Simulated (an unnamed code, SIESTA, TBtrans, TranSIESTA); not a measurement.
# Green-function transport: Ir(111) with the stacking steps - - -, part 2 of 4

A study of how the conductance of Ir(111) with the stacking steps - - - changes with the level of theory. The current runs along the third cell vector; the first and last atoms are layers of the leads.

SIESTA 5.4.2, TranSIESTA 5.4.2, TBtrans 5.4.2 and the unnamed code; PBE, numerical atomic orbitals (DZP), PseudoDojo norm-conserving files converted to PSML; other levels are named step by step (the session's first sound run).

So far. Step 2 (The electrode): SIESTA lists orbital radii in bohr. The longest on the lead's atoms, 5.96 bohr, is 3.15 Å, so two such orbitals overlap up to 6.31 Å; the nearest atoms of layers two apart are 9.08 Å apart. The projectors of the pseudopotentials let the Hamiltonian reach a little farther than the overlap. Step 3 (Self-consistent junction, 0 V, case PBE, DZP): The open region is not held to a fixed charge; it ends 4.3e-4 electron over neutrality, which is small.

## Step 4: T(E) at 0 V, case PBE, DZP

This step: PBE, numerical atomic orbitals (DZP), PseudoDojo norm-conserving files converted to PSML; open system by non-equilibrium Green functions (TBtrans 5.4.2).

T(E) comes from the Green function of the saved Hamiltonian with both leads attached, energy by energy.

Input file TBT.fdf:

```
TS.Voltage 0 eV
%block TBT.k
  18 0 0 0.0
  0 18 0 0.0
  0 0 1 0.0
%endblock TBT.k
%block TBT.Contour.line
  from -1.02 eV to 1.02 eV
  delta 0.04 eV
  method mid-rule
%endblock TBT.Contour.line
TBT.T.Bulk true
TBT.DOS.Gf true
TBT.T.Eig 0
TBT.Elecs.Eta 0.0001 eV
%include DEV.fdf
```

The run is started by

```sh
$ OMP_NUM_THREADS=1 mpirun -n 4 tbtrans TBT.fdf > dzp.tbt0.out
```

Numbers of over 12 decimals in the logs are rounded to 6 here.

What it wrote:

```text
[set-up: chosen lines alone; mixer, timer, moment and ruler lines and repeats of a warning are left out throughout]
                           *  WELCOME TO TBtrans  *
reinit: Reading from file TBT.fdf
reinit: System Label: DEV
tbt: Number of transport k-points = 164
tbt: Electronic temperature (reference)             =  300.0000 K
tbt: No applied bias
tbt:           >> Electrodes <<
tbt: >> Left
tbt:   Chemical shift                               =    0.000000 eV
tbt:   Electronic temperature                       =  300.000000 K
tbt:   Electrode self-energy imaginary Eta          =  0.1000E-03 eV
tbt: >> Right
tbt:   Chemical shift                               =    0.000000 eV
tbt:   Electronic temperature                       =  300.000000 K
tbt:   Electrode self-energy imaginary Eta          =  0.1000E-03 eV
ts:              >> TBtrans contour <<
 Left principal cell is perfect!
 Right principal cell is perfect!
Region (9): [A]-device
  [ 4 -- 12 ]
  [ 1 -- 3 ]
  [ 4 -- 5 ]
  [ 13 -- 15 ]
  [ 11 -- 12 ]
Region (5): [TRI] device region
tbt: Estimated file size of DEV.TBT.nc: 9.199 MB
[...]
Currents (ensure entire Fermi function window):
Left -> Right, V [V] / I [A]:  0.00000     V /  0.00000     A
Left -> Right, V [V] / P [W]:  0.00000     V /  0.00000     W
```

Numbers from this step:

* transmission at the Fermi level: 1.296
* open channels of the lead: 1.690
* conductance: 1.270 G₀
* conductance per area: 1.52e15 S/m²

One spin. Table of transmission by energy, zero at the Fermi level:

```tsv
energy (eV)	transmission
-1.000	0.970
-0.880	1.05
-0.760	1.18
-0.640	1.28
-0.560	1.36
-0.520	1.21
-0.400	1.19
-0.280	1.16
-0.160	1.12
-0.040	1.24
0.000	1.30
0.040	1.29
0.160	1.36
0.280	1.34
0.400	1.42
0.520	1.46
0.640	1.53
0.680	1.55
0.760	1.33
0.880	1.04
1.000	0.796
```

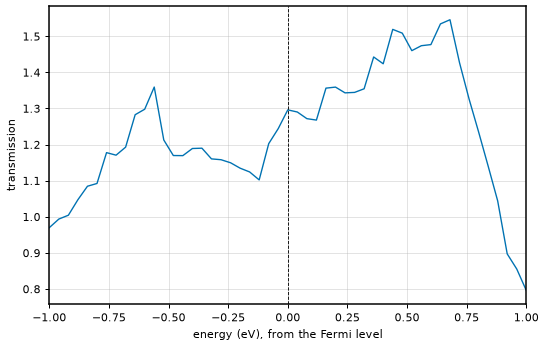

Transmission, plotted against energy.

At the mean Fermi level; k in fractions of b1, b2. Transmission by k, the first 40 of 164 rows:

```tsv
k1	k2	weight	t
-0.4444	5.81e-17	0.006173	1.262
-0.3889	3.98e-17	0.006173	0.9998
-0.3333	2.59e-17	0.006173	1.983
-0.2778	4.51e-17	0.006173	1.747
-0.2222	2.90e-17	0.006173	1.817
-0.1667	1.29e-17	0.006173	1.775
-0.1111	1.45e-17	0.006173	1.669
-0.05556	7.26e-18	0.006173	1.437
0	0	0.003086	1.285
0.5	-7.20e-17	0.003086	1.044
-0.4444	0.05556	0.006173	1.069
-0.3889	0.05556	0.006173	0.9375
-0.3333	0.05556	0.006173	2.76
-0.2778	0.05556	0.006173	1.203
-0.2222	0.05556	0.006173	1.828
-0.1667	0.05556	0.006173	1.882
-0.1111	0.05556	0.006173	1.839
-0.05556	0.05556	0.006173	1.652
0	0.05556	0.006173	1.437
0.05556	0.05556	0.006173	1.437
0.1111	0.05556	0.006173	1.652
0.1667	0.05556	0.006173	1.839
0.2222	0.05556	0.006173	1.882
0.2778	0.05556	0.006173	1.828
0.3333	0.05556	0.006173	1.203
0.3889	0.05556	0.006173	2.76
0.4444	0.05556	0.006173	0.9374
0.5	0.05556	0.006173	1.069
-0.4444	0.1111	0.006173	0.9942
-0.3889	0.1111	0.006173	1.038
-0.3333	0.1111	0.006173	1.175
-0.2778	0.1111	0.006173	1.609
-0.2222	0.1111	0.006173	0.5895
-0.1667	0.1111	0.006173	1.953
-0.1111	0.1111	0.006173	1.968
-0.05556	0.1111	0.006173	1.839
0	0.1111	0.006173	1.669
0.05556	0.1111	0.006173	1.652
0.1111	0.1111	0.006173	1.669
0.1667	0.1111	0.006173	1.839
```

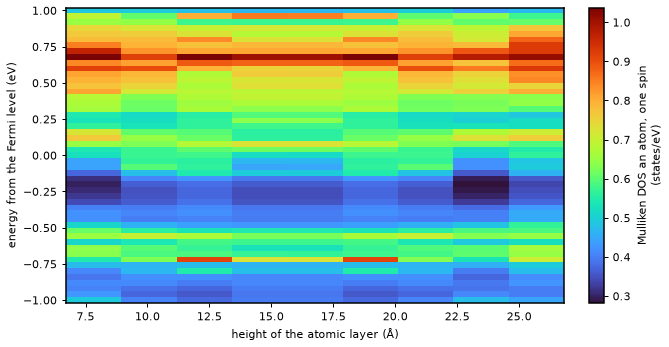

Mulliken DOS an atom, one spin over height of the atomic layer and energy from the Fermi level.

One spin. The open channels of the lead by energy, zero at the Fermi level:

```tsv
energy (eV)	open channels of the lead
-1.000	1.54
-0.880	1.50
-0.760	1.57
-0.640	1.65
-0.520	1.63
-0.400	1.56
-0.280	1.45
-0.160	1.45
-0.040	1.58
0.000	1.69
0.040	1.69
0.160	1.87
0.280	1.75
0.400	1.86
0.520	2.04
0.640	2.02
0.760	1.86
0.880	1.56
1.000	1.16
```

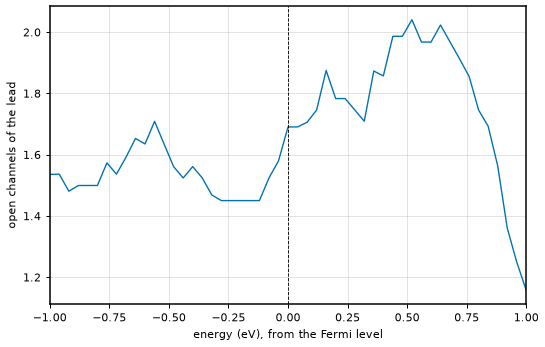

Open channels of the lead against energy.

One spin; device region. Density of states, device against energy, zero at the Fermi level; read off at these points:

```tsv
energy (eV)	density of states, device (states/eV)
-1.000	3.77
-0.840	3.67
-0.720	6.33
-0.680	5.36
-0.560	5.91
-0.520	5.06
-0.400	3.73
-0.240	3.07
-0.080	4.58
0.000	4.93
0.080	5.92
0.240	5.00
0.400	5.94
0.520	6.74
0.680	9.18
0.840	6.61
0.960	6.41
1.000	4.27
```

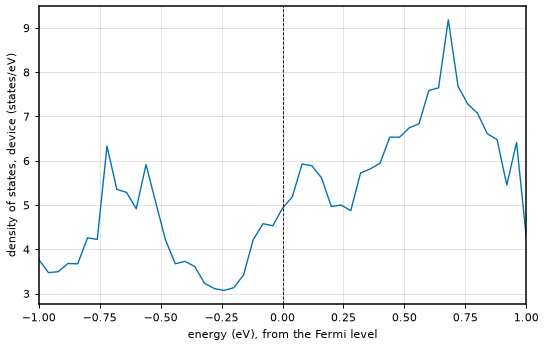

Density of states, device, plotted against energy.

The conductance is 1.27 G0. By hand: With G0 = 2e²/h = 77.48 µS, G = 1.27 × 77.48 µS = 98.4 µS, a resistance of 10.2 kΩ a cell. Per area that is a resistance of 6.6e-4 Ω µm², or 0.152 fΩ m² once the contact resistance of the lead's 1.650 channels (thermal mean) is taken off.

## Step 5: The same cell by plane waves

This step: PBE, plane waves with PAW; transmission by layers (unnamed code).

Plane waves have no basis tied to the atoms, so this run checks the orbital bases from outside. It uses PAW potentials and a periodic cell whose end atoms stand for the leads. Level: PBE, plane waves with PAW; transmission by layers.

Input file input.yaml:

```yaml
crystal:
  lattice:
    - [2.7365032432, 0.0, 0.0]
    - [1.3682516216, 2.3698813261, 0.0]
    - [0.0, 0.0, 33.5151831265]
  atoms:
    - { symbol: Ir, position: [0.0, 0.0, 0.0333333333] }
    - { symbol: Ir, position: [0.333333333, 0.333333333, 0.1] }
    - { symbol: Ir, position: [0.666666667, 0.666666667, 0.1666666667] }
    - { symbol: Ir, position: [0.0, 0.0, 0.2333333333] }
    - { symbol: Ir, position: [0.333333333, 0.333333333, 0.3] }
    - { symbol: Ir, position: [0.666666667, 0.666666667, 0.3666666667] }
    - { symbol: Ir, position: [0.333333333, 0.333333333, 0.4333333333] }
    - { symbol: Ir, position: [0.0, 0.0, 0.5] }
    - { symbol: Ir, position: [0.666666667, 0.666666667, 0.5666666667] }
    - { symbol: Ir, position: [0.0, 0.0, 0.6333333333] }
    - { symbol: Ir, position: [0.333333333, 0.333333333, 0.7] }
    - { symbol: Ir, position: [0.666666667, 0.666666667, 0.7666666667] }
    - { symbol: Ir, position: [0.0, 0.0, 0.8333333333] }
    - { symbol: Ir, position: [0.333333333, 0.333333333, 0.9] }
    - { symbol: Ir, position: [0.666666667, 0.666666667, 0.9666666667] }
kpoints:
  mp_grid: { grid: [10, 10, 1] }
hamiltonian:
  xc: pbe
scf:
  occupations: { method: fermi_dirac, width: 0.05 }
output:
  transmission: { leads: [[0, 3]], e_range: [-1.0, 1.0], de: 0.04, kmesh: [18, 18] }
  write_potential: true
  write_density: true
  volumetric_format: npy
```

The run is started by

```sh
$ dft run input.yaml --threads 4 --pin off --max-ram 7168MiB --backend cpu --events-out ev --progress --plain --runs-dir out
```

What it wrote:

```text
Engine: dft, x86_64-unknown-linux-gnu
Pseudopotentials: kind: paw
Pseudopotential: Ir, paw, valence charge 17, recommended cutoff 420 eV (normal), Ir.paw
Functional definition: PBE
  parameter kappa = 0.804
  parameter beta = 0.066725
  exchange = pbe_x(kappa = kappa, mu = beta*pi^2/3)
  correlation = pbe_c(beta = beta)
Crystal: 15 atoms, lattice volume = 217.352 Å³
Basis set: ecut = 420 eV, 4283 PW (Γ)
Bands: 153, of which v1, the nominal top of the filled ones, is band 128 counted from 1 (127 counted from 0)
Symmetry: 12 space group operations
Space group: P-3m1 (ITA 164), of the structure as read, at distance tolerance 6.0e-5 Å
k-points: 14 of 100
Non-local potential: Ir, projectors of the file, l = 0: 3, l = 1: 2, l = 2: 2, l = 3: 1
PAW form: soft (Blöchl's): semilocal exchange-correlation on the pseudo side does not see the compensation charge
PAW one-centre angular grid: Ir, 590 points (default); XC on 64 Gauss nodes
Initial density: superposition of atomic densities (neutral atoms: chi_scale 0, normalization atom), corrected by the library's trained network
Initial wavefunctions: pseudopotential atomic-orbital guess
Functional: x = pbe(κ = 0.804, μ = 0.219515), c = pbe(β = 0.066725)
SCF iter   1: F=—  HF=-179029.631102 eV  |F-HF|=—  |Δ(HF+E_count)|=         —  Δρ=6.26e-3  dr2=1.09e0  ethr=1.77e-3  ⟨swp⟩=5.0  Hψ=6576  notcnv=0  defer=48
preconditioner: auto → Kerker (q_TF=auto, 2.802 Å⁻¹)  [metal: Δε(μ)=0.019 eV  Ē_g=6.816 eV  σ=0.050 eV  W_gap=0.09  n_scr=82 (ndim 8)  ℏωp=29.3 eV  f_vac=0.000  D(μ)=11.96/eV (n_scr^D=146)]
SCF iter   2: F=—  HF=-179029.645097 eV  |F-HF|=—  |Δ(HF+E_count)|=   1.40e-2  Δρ=3.42e-3  dr2=4.83e-1  ethr=4.28e-4  ⟨swp⟩=1.4  Hψ=2475  notcnv=0  defer=65
SCF iter   3: F=—  HF=-179029.648365 eV  |F-HF|=—  |Δ(HF+E_count)|=   3.27e-3  Δρ=4.75e-4  dr2=2.70e-2  ethr=1.90e-4  ⟨swp⟩=1.0  Hψ=2068  notcnv=0  defer=65
SCF iter   4: F=—  HF=-179029.648161 eV  |F-HF|=—  |Δ(HF+E_count)|=   2.05e-4  Δρ=1.77e-4  dr2=2.01e-3  ethr=1.06e-5  ⟨swp⟩=1.0  Hψ=2068  notcnv=0  defer=65
SCF iter   5: F=—  HF=-179029.648179 eV  |F-HF|=—  |Δ(HF+E_count)|=   1.83e-5  Δρ=4.33e-5  dr2=6.09e-5  ethr=7.87e-7  ⟨swp⟩=1.0  Hψ=2068  notcnv=0  defer=65
SCF iter   6: F=—  HF=-179029.648113 eV  |F-HF|=—  |Δ(HF+E_count)|=   6.58e-5  Δρ=8.79e-6  dr2=1.43e-6  ethr=2.39e-8  ⟨swp⟩=1.0  Hψ=2068  notcnv=0  defer=65
SCF iter   7: F=—  HF=-179029.648113 eV  |F-HF|=—  |Δ(HF+E_count)|=   1.60e-8  Δρ=2.08e-6  dr2=1.79e-7  ethr=3.92e-11  ⟨swp⟩=6.5  Hψ=4911  notcnv=0
SCF iter   8: F=-179029.648113 eV  HF=-179029.648113 eV  |F-HF|=5.36e-9  |Δ(HF+E_count)|=   5.50e-9  Δρ=5.64e-7  dr2=5.78e-9  ethr=3.92e-11  ⟨swp⟩=2.0  Hψ=3049  notcnv=0
SCF 1 converged in 8 iterations: F = -179029.648113 eV  dr2 = 5.78e-9
  greatest PAW one-centre occupation: 1.000 electrons in one spin orbital (limit 2), on the Ir atom at site 14 (counted from 0), in its partial waves of l = 0
transmission: 222 of 2220 steps passed
transmission: 444 of 2220 steps passed
[...]
transmission: 2220 of 2220 steps passed
SCF converged after 8 iterations
Free energy (F): -179029.648113 eV
Harris-Foulkes:  -179029.648113 eV  (|F-HF|=5.36e-9)
Internal energy: -179029.543329 eV  (E = F + TS)
E sigma→0 (E₀):  -179029.595721 eV
Entropy (-TS):   -0.104784 eV (-6.986 meV/atom)
Fermi energy:    25.107613 eV
--- Per-component energies (eV) ---
  E_band       = -1403.787501
  E_kinetic    = 9337.033071
  E_local      = -16367.725065  (includes V_loc(G=0)·N_el)
  E_nonlocal   = 1087.843236
  E_hartree    = 6257.304224
  E_xc         = -4017.739668
  E_vxc        = -4499.086202  (∫ρ·V_xc dr)
  E_paw        = -138349.919363  (= ΣΔE_a)
  E_vpaw       = -3476.462121  (= ΣTr[D̂ρ^β])
  E_aug_tail   = 0.000806  (compensation charges beyond the density's cutoff)
  E_ewald      = -36976.340571
  E_smearing   = -0.104784  (= −TS)
  E_closure    = 0.000000  (closes the sum)
  Σ components = -179029.648113   (vs F -179029.648113, Δ=0.00e0)
--- Band table (eV; the first three rows and the last of 14) ---
  k-point 0: bands = [... 124 lower, 23.8209, 23.8209, 23.8677, 23.8677, 23.8929, 23.8929, 24.0170, 24.0170, ... 21 higher]
  k-point 1: bands = [... 124 lower, 23.4544, 23.4911, 23.6088, 23.6746, 23.7677, 23.8964, 24.0029, 24.0317, ... 21 higher]
  k-point 2: bands = [... 124 lower, 23.2053, 23.2951, 23.5664, 23.7005, 23.8325, 23.8439, 24.0784, 24.1488, ... 21 higher]
  k-point 13: bands = [... 124 lower, 25.3719, 25.4661, 25.5205, 25.5886, 25.5888, 25.6600, 25.6792, 25.7086, ... 21 higher]
--- Transmission ---
  basis      : 55 plane waves across, 60 finite elements along
  points     : 37, standing for a mesh of 18 x 18
  energies   : 51 from -1.000000 to 1.000000 eV about the Fermi level, 0.040000 eV apart; the leads are filled to 0.000000 eV, and channels, transmission and decay are at 0.000000 eV
  crystal 0  : Ir3, at the sites [0, 3], period 6.7030 Å, over 29.05 Å; its Hamiltonian steps by up to 19.8 meV
    offset         : up to 0.0000 Å between an atom of the period and one for which it stands
    channels       : 1.672840e0 a spin
    conductance    : none, the energies end too early or step too widely for 300 K: set another output.transmission.e_range or a lower de, or, where they end at an eighth of basis.ecutwfc, a higher one
  junction   : crystal 0 to crystal 0, -0.70 to 26.11 Å
    transmission   : 1.251900e0 a spin
    conductance    : none, the energies end too early or step too widely for 300 K: set another output.transmission.e_range or a lower de, or, where they end at an eighth of basis.ecutwfc, a higher one
```

Wall time 56 s (4 threads); peak memory 1.1 GiB; 2.7 min of CPU time.

In the SCF lines HF is the Harris–Foulkes energy and dr2 the Hartree energy of the density residual, in eV; the loop may stop once dr2 is under the threshold and the program's other checks hold. Hψ counts applications of the Hamiltonian.

Numbers from this step:

| Quantity | Value |
| --- | --- |
| free energy | -179029.6481 eV |
| transmission at the Fermi level | 1.252 |

One spin. The transmission by energy, zero at the Fermi level:

```tsv
energy (eV)	transmission
-1.000	0.954
-0.840	1.08
-0.680	1.18
-0.560	1.31
-0.520	1.20
-0.400	1.15
-0.240	1.14
-0.080	1.18
0.000	1.25
0.080	1.27
0.240	1.31
0.400	1.42
0.440	1.49
0.520	1.42
0.640	1.56
0.680	1.54
0.840	1.23
1.000	0.839
```

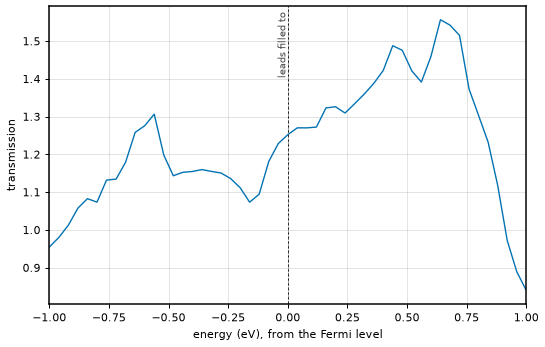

Transmission against energy.

One spin. The open channels of the lead by energy, zero at the Fermi level:

```tsv
energy (eV)	open channels of the lead
-1.000	1.5
-0.800	1.46
-0.600	1.62
-0.400	1.47
-0.200	1.41
0.000	1.67
0.200	1.78
0.400	1.82
0.600	1.91
0.800	1.77
1.000	1.14
```

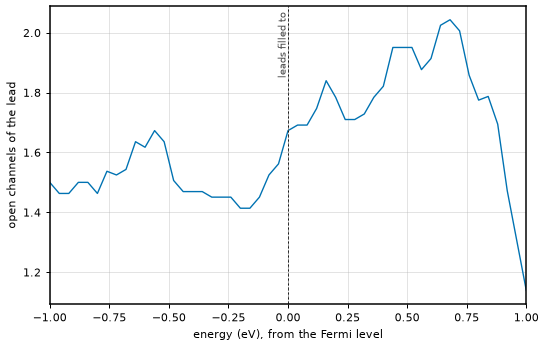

Open channels of the lead, plotted against energy.

The transmission at the Fermi level is 1.25.

At the Fermi level the transmission is 1.25.

## Step 6: The junction at zero bias, case functional LDA

This step: LDA, numerical atomic orbitals (DZP), PseudoDojo norm-conserving files converted to PSML; open system by non-equilibrium Green functions (TranSIESTA 5.4.2).

Changed here: functional LDA. The functional moves the levels of the channel against the Fermi level. The electrode was run again at this level first.

Input file DEV.fdf:

```
SystemLabel DEV
NumberOfAtoms 15
NumberOfSpecies 1
%block ChemicalSpeciesLabel
  1 77 Ir
%endblock ChemicalSpeciesLabel
LatticeConstant 1.0 Ang
%block LatticeVectors
  2.736503 0.000000 0.000000
  1.368252 2.369881 0.000000
  0.000000 0.000000 33.515183
%endblock LatticeVectors
AtomicCoordinatesFormat Ang
%block AtomicCoordinatesAndAtomicSpecies
  0.000000 0.000000 1.117173 1
  1.368252 0.789960 3.351518 1
  2.736503 1.579921 5.585864 1
  0.000000 0.000000 7.820209 1
  1.368252 0.789960 10.054555 1
  2.736503 1.579921 12.288900 1
  1.368252 0.789960 14.523246 1
  0.000000 0.000000 16.757592 1
  2.736503 1.579921 18.991937 1
  0.000000 0.000000 21.226283 1
  1.368252 0.789960 23.460628 1
  2.736503 1.579921 25.694974 1
  0.000000 0.000000 27.929319 1
  1.368252 0.789960 30.163665 1
  2.736503 1.579921 32.398010 1
%endblock AtomicCoordinatesAndAtomicSpecies
XC.Functional LDA
XC.Authors PW92
PAO.BasisSize DZP
PAO.EnergyShift 0.01 Ry
PAO.SplitNorm 0.15
Mesh.Cutoff 300 Ry
ElectronicTemperature 300 K
Spin non-polarized
MaxSCFIterations 200
SCF.MustConverge true
SCF.DM.Tolerance 0.002
SCF.H.Tolerance 0.03 eV
TS.SCF.DM.Tolerance 0.0001
TS.SCF.H.Tolerance 2.205e-04 Ry
SCF.Mixer.Method Pulay
SCF.Mixer.Weight 0.05
SCF.Mixer.History 10
WriteMullikenPop 1
%block kgrid.MonkhorstPack
  10 0 0 0.0
  0 10 0 0.0
  0 0 2 0.0
%endblock kgrid.MonkhorstPack
%block TS.Elecs
  Left
  Right
%endblock TS.Elecs
%block TS.Elec.Left
  HS ELEC.TSHS
  chemical-potential Left
  semi-inf-direction -A3
  electrode-position 1
  bulk true
  Eta 0.0001 eV
  Out-of-core true
  tbt.Out-of-core false
%endblock TS.Elec.Left
%block TS.Elec.Right
  HS ELEC.TSHS
  chemical-potential Right
  semi-inf-direction +A3
  electrode-position end -1
  bulk true
  Eta 0.0001 eV
  Out-of-core true
  tbt.Out-of-core false
%endblock TS.Elec.Right
%block TS.ChemPots
  Left
  Right
%endblock TS.ChemPots
%block TS.ChemPot.Left
  mu V/2
  contour.eq
    begin
      C-Left
      T-Left
    end
%endblock TS.ChemPot.Left
%block TS.Contour.C-Left
  part circle
  from -120.0 eV + V/2 to -10 kT + V/2
  points 40
  method g-legendre
%endblock TS.Contour.C-Left
%block TS.Contour.T-Left
  part tail
  from prev to inf
  points 10
  method g-fermi
%endblock TS.Contour.T-Left
%block TS.ChemPot.Right
  mu -V/2
  contour.eq
    begin
      C-Right
      T-Right
    end
%endblock TS.ChemPot.Right
%block TS.Contour.C-Right
  part circle
  from -120.0 eV - V/2 to -10 kT - V/2
  points 40
  method g-legendre
%endblock TS.Contour.C-Right
%block TS.Contour.T-Right
  part tail
  from prev to inf
  points 10
  method g-fermi
%endblock TS.Contour.T-Right
TS.Elecs.Neglect.Principal true
TS.Contours.Eq.Pole 2.5 eV
%block TS.Contours.nEq
  neq
%endblock TS.Contours.nEq
%block TS.Contour.nEq.neq
  part line
  from -|V|/2 - 5 kT to |V|/2 + 5 kT
  delta 0.02 eV
  method mid-rule
%endblock TS.Contour.nEq.neq
Diag.ParallelOverK true
SaveElectrostaticPotential true
DM.UseSaveDM true
SolutionMethod transiesta
TS.Voltage 0 eV
TS.SCF.dQ.Converge false
TS.Contours.nEq.Eta 0.005 eV
```

The run is started by

```sh
$ OMP_NUM_THREADS=1 mpirun -n 4 siesta DEV.fdf > lda.scf0.out
```

What it wrote:

```text
[...]
initatomlists: Number of atoms, orbitals, and projectors:     15   285   480
siesta: k-grid: Number of k-points = 116
ts: Voltage                                         =    0.0000 Volts
Attempting to read DM, EDM from TSDE file... Failed...
Attempting to read DM from file... Failed...
InitMesh: MESH = 30 x 30 x 360 = 324000
[...]
iscf     Eharris(eV)        E_KS(eV)     FreeEng(eV)     dDmax    Ef(eV) dHmax(eV)
[...]
ts-scf:   10   -53090.358733   -53090.358305   -53090.358305  0.000063 -2.565628  0.024340
[...]
ts-scf:   12   -53090.367100   -53090.363467   -53090.363467  0.000152 -2.565628  0.014845
ts-q:   152.426    50.427     0.574    50.426     0.574  0.729E-03
ts-scf:   13   -53090.366808   -53090.365240   -53090.365240  0.000062 -2.565628  0.001528
[...]
SCF Convergence by DM+H criterion
max |DM_out - DM_in|         :     0.0000616685
max |H_out - H_in|      (eV) :     0.0015284751
     Q(TS) - Q(dev)          :     0.0007285134
SCF cycle converged after 13 iterations
Total charge                  [Q]  :    255.00073
Excess charge                [dQ]  :  7.28513E-04
siesta:         Total =  -46905.543923
siesta:         Fermi =      -2.565628
Job completed
```

The open region is not held to a fixed charge; it ends 7.3e-4 electron over neutrality, which is small.

## Step 7: Transmission at zero bias, case functional LDA

This step: LDA, numerical atomic orbitals (DZP), PseudoDojo norm-conserving files converted to PSML; open system by non-equilibrium Green functions (TBtrans 5.4.2).

TBT.fdf is that of step 4.

The run is started by

```sh
$ OMP_NUM_THREADS=1 mpirun -n 4 tbtrans TBT.fdf > lda.tbt0.out
```

What it wrote:

```text
[set-up: chosen lines alone; mixer, timer, moment and ruler lines and repeats of a warning are left out throughout]
                           *  WELCOME TO TBtrans  *
reinit: Reading from file TBT.fdf
reinit: System Label: DEV
tbt: Number of transport k-points = 164
tbt: Electronic temperature (reference)             =  300.0000 K
tbt: No applied bias
tbt:           >> Electrodes <<
tbt: >> Left
tbt:   Chemical shift                               =    0.000000 eV
tbt:   Electronic temperature                       =  300.000000 K
[...]
tbt:   Electronic temperature                       =  300.000000 K
tbt:   Electrode self-energy imaginary Eta          =  0.1000E-03 eV
ts:              >> TBtrans contour <<
 Left principal cell is perfect!
 Right principal cell is perfect!
Region (9): [A]-device
  [ 4 -- 12 ]
  [ 1 -- 3 ]
  [ 4 -- 5 ]
  [ 13 -- 15 ]
  [ 11 -- 12 ]
Region (5): [TRI] device region
tbt: Estimated file size of DEV.TBT.nc: 9.199 MB
[...]
Currents (ensure entire Fermi function window):
Left -> Right, V [V] / I [A]:  0.00000     V /  0.00000     A
Left -> Right, V [V] / P [W]:  0.00000     V /  0.00000     W
```

One spin. The transmission by energy, zero at the Fermi level:

```tsv
energy (eV)	transmission
-1.000	0.956
-0.840	1.08
-0.680	1.23
-0.560	1.35
-0.520	1.21
-0.400	1.19
-0.240	1.15
-0.080	1.20
0.000	1.30
0.080	1.28
0.240	1.35
0.400	1.40
0.440	1.51
0.520	1.48
0.680	1.55
0.840	1.15
1.000	0.807
```

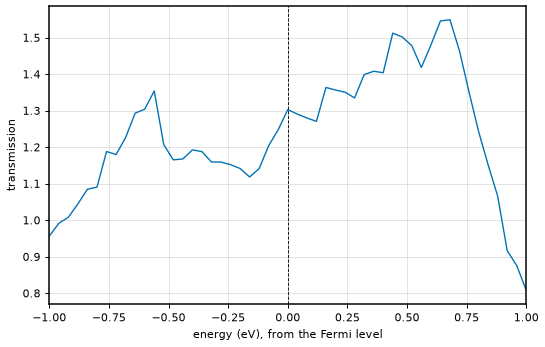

Transmission, plotted against energy.

The conductance is 1.27 G0, within 0.5 % of that of the case PBE, DZP. Per area that is a resistance of 6.6e-4 Ω µm², or 0.151 fΩ m² once the contact resistance of the lead's 1.655 channels (thermal mean) is taken off.

(Continued in part 3 of 4.)

[Logs are printed without paths, hosts, clocks, repeated set-up lines and the standing remarks that a program may print on its own settings, such as how far it seeks lower states.]

[Hosts, paths, dates, database ids (printed as entryN), source tags and the programs' standing remarks are cut or masked in the printed files.]

[The hand estimate by Mott's formula is printed only where it lies within 25 % of the full integral.]
